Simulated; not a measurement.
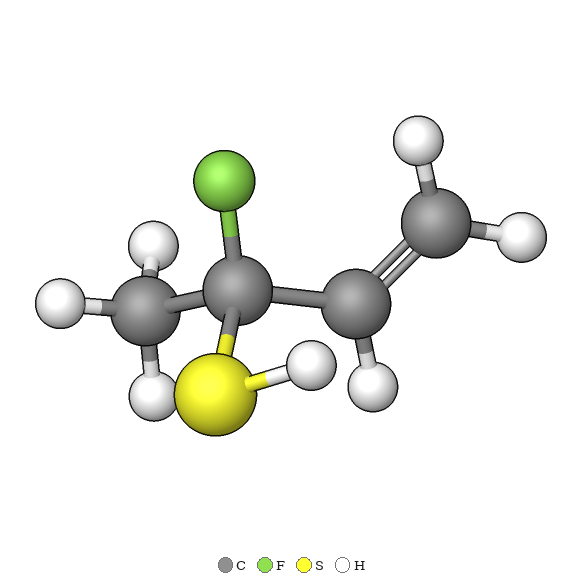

(Drawn from a calculation with the program.)

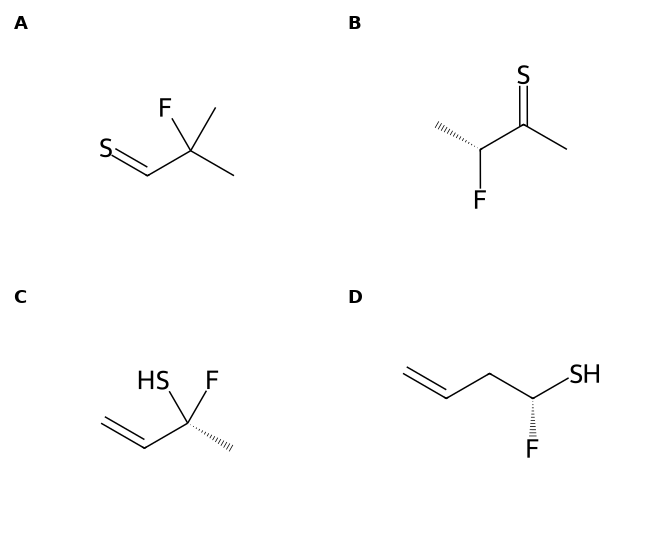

**The first picture shows one of the molecules drawn in the second. Which?**

C, `C=C[C@](C)(F)S`.

Timing: 4 timed runs behind this took 12 to 50 s of wall time each, on 2 threads of AMD EPYC 7R13, plus one NVIDIA H100 GPU for one of the runs. Shared hosts and GPUs; development build.
